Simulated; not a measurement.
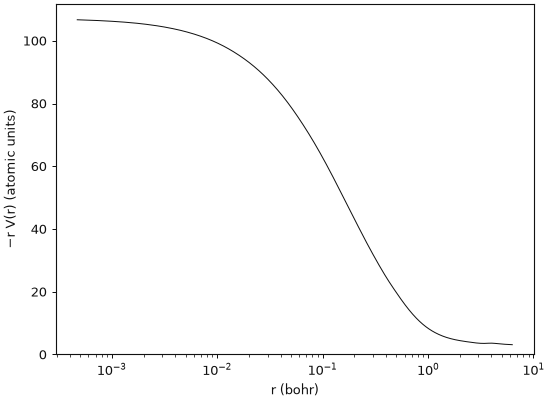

**Figure 1.** The screened charge −r V(r) of the Kohn-Sham potential of spin up. Close to the nucleus it reaches 107, near the nuclear charge 107; inside the finite nucleus, left of the plot, it would fall to zero. It falls through 55, midway between the nuclear and the ionic charge, at r = 0.13 bohr, and stands at 3.13 at the end of the plot (r = 6.3 bohr); the net charge is +3. The exact potential would level off one unit above the net charge.

# Run report: Bh³⁺, atomic calculation

System: the bohrium ion Bh³⁺ in the configuration [Rn] 5f14 6d4 (high spin).
Method: scalar-relativistic Kohn-Sham, RPBE, spin-polarised, spherical densities, finite nucleus (the in-house radial solver).

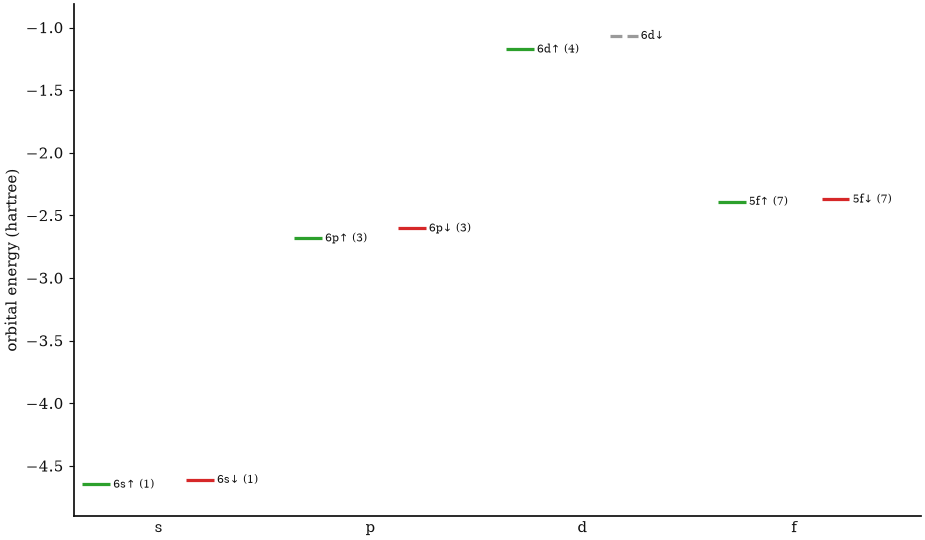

**Figure 2.** The outer levels are drawn by angular momentum (occupations in brackets, up spins at the left of each column and down spins at the right, empty levels dashed). The highest occupied level is 6d up at −1.17 hartree. From the top down the occupied levels run 6d up (−1.17 hartree), 5f down (−2.37 hartree), 5f up (−2.39 hartree), 6p down (−2.60 hartree), 6p up (−2.68 hartree), 6s down (−4.61 hartree), 6s up (−4.65 hartree). The lowest empty level drawn is 6d down at −1.06 hartree. The largest exchange splitting (down less up) among the shells drawn in both spins is that of 6d, 0.109 hartree.

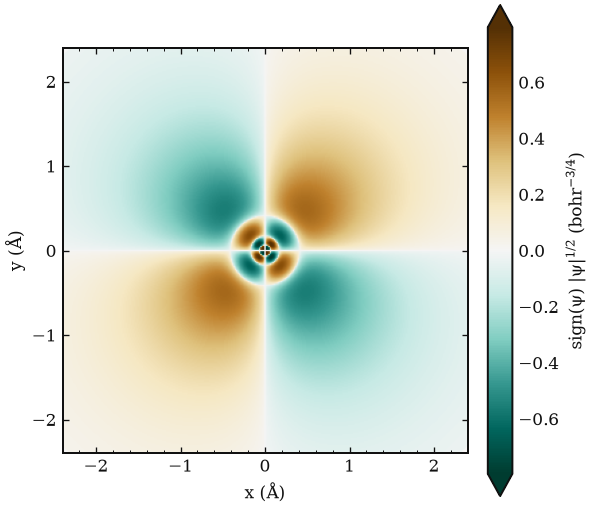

**Figure 3.** The 6d(xy) orbital of down spin. In the xy plane through the nucleus, the colour gives the signed square root of ψ. (1 bohr = 0.529 Å.) The radial function comes from the spherical calculation and is multiplied by a real spherical harmonic; the overall sign is chosen so that the largest lobe of P(r) is positive; at the scalar-relativistic level it is the large component. It has the nodal planes xz and yz and 3 radial nodes, at r = 0.126, 0.324 and 0.781 bohr. The outermost maximum of P² lies at 1.58 bohr, ⟨r⟩ = 1.91 bohr, 90 % of the charge lies within 2.84 bohr, and the eigenvalue is −29.0 eV (the orbital is empty).

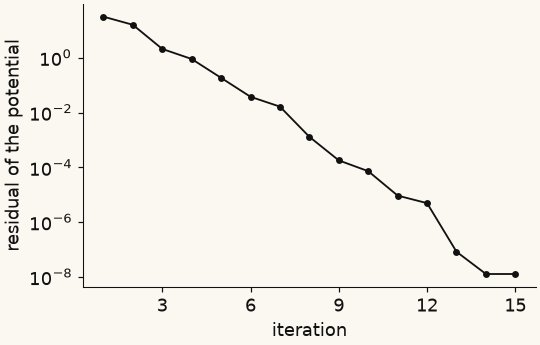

**Figure 4.** Convergence: residual of the potential against the iteration. The residual falls almost steadily, with no more than small rises or pauses. It goes from 32 to 1.3×10⁻⁸ in 15 steps.

These pictures come from the run below.

### Input file
```
Z 107
configuration [Rn] 5f14 6d4
relativity scalar-relativistic
functional rpbe,pbe
spin polarised
nucleus finite rms 5.9733 fm
c 137.035999084
```

Energies in input and log are in hartree, lengths in bohr (the nuclear radius in fm).

The run was one of a batch that the task file lists, launched with:
```bash
python <driver script> task.json out
```

### The program's output
```
1s      1   1.0000       -6243.61580527
2s      1   1.0000       -1243.85375498
2p      1   3.0000        -964.25750444
3s      1   1.0000        -329.60450890
3p      1   3.0000        -254.44079779
3d      1   5.0000        -204.21332681
4s      1   1.0000         -92.21454090
4p      1   3.0000         -67.83746169
4d      1   5.0000         -48.69702499
4f      1   7.0000         -30.24712909
5s      1   1.0000         -23.39147321
5p      1   3.0000         -15.40659799
5d      1   5.0000          -8.61146617
5f      1   7.0000          -2.38932579
6s      1   1.0000          -4.64781314
6p      1   3.0000          -2.68198248
6d      1   4.0000          -1.17369802
1s      2   1.0000       -6243.61608292
2s      2   1.0000       -1243.84968967
2p      2   3.0000        -964.25382708
3s      2   1.0000        -329.60337468
3p      2   3.0000        -254.43962837
3d      2   5.0000        -204.21070994
4s      2   1.0000         -92.21145039
4p      2   3.0000         -67.83474268
4d      2   5.0000         -48.69369320
4f      2   7.0000         -30.24399351
5s      2   1.0000         -23.38361794
5p      2   3.0000         -15.40024503
5d      2   5.0000          -8.60577173
5f      2   7.0000          -2.37152806
6s      2   1.0000          -4.60978440
6p      2   3.0000          -2.60250094
6d      2   0.0000          -1.06489465
Etot -41479.039293275644
Ekin 52904.16894457678
Encl -108650.1000401733
Eh 14892.49064623793
Exc -625.5988439170462
err 1.2793292578962166e-08
it 15
```

### Orbitals

```tsv
orbital	occupation	energy (eV)	⟨r⟩ (bohr)	outer maximum (bohr)
1s down	1	−169897.4	0.01069	0.00594
1s up	1	−169897.4	0.01069	0.00594
2s up	1	−33847.0	0.04483	0.0375
2s down	1	−33846.9	0.04483	0.0375
2p up	3	−26238.8	0.04412	0.0339
2p down	3	−26238.7	0.04412	0.0339
3s up	1	−8969.0	0.1165	0.108
3s down	1	−8969.0	0.1165	0.108
3p up	3	−6923.7	0.1247	0.115
3p down	3	−6923.7	0.1247	0.115
3d up	5	−5556.9	0.1146	0.0947
3d down	5	−5556.9	0.1146	0.0947
4s up	1	−2509.3	0.2489	0.239
4s down	1	−2509.2	0.2489	0.239
4p up	3	−1846.0	0.2757	0.263
4p down	3	−1845.9	0.2757	0.263
4d up	5	−1325.1	0.2846	0.266
4d down	5	−1325.0	0.2846	0.266
4f up	7	−823.066	0.2720	0.225
4f down	7	−822.981	0.2720	0.225
5s up	1	−636.514	0.4966	0.479
5s down	1	−636.301	0.4967	0.479
5p up	3	−419.235	0.5696	0.543
5p down	3	−419.062	0.5697	0.543
5d up	5	−234.330	0.6490	0.600
5d down	5	−234.175	0.6488	0.600
6s up	1	−126.473	1.054	0.976
6s down	1	−125.439	1.047	0.973
6p up	3	−72.980	1.325	1.19
6p down	3	−70.818	1.311	1.18
5f up	7	−65.017	0.8316	0.686
5f down	7	−64.533	0.8246	0.685
6d up	4	−31.938	1.891	1.60
6d down	0	−28.977	1.908	1.58
```

### Key numbers

| quantity | value |
| --- | --- |
| outcome | converged |
| total energy | −41479.0393 hartree |
| kinetic energy | 52904.1689 hartree |
| electron–nucleus energy | −108650.1000 hartree |
| Hartree energy | 14892.4906 hartree |
| exchange–correlation energy | −625.598844 hartree |
| radius at density 0.001 e/bohr³ | 3.63 bohr |
| SCF iterations | 15 |
| hardware | 1 CPU thread, shared host |

Time and hardware: the run behind this took 0.46 s of wall time on one thread (processor not recorded).
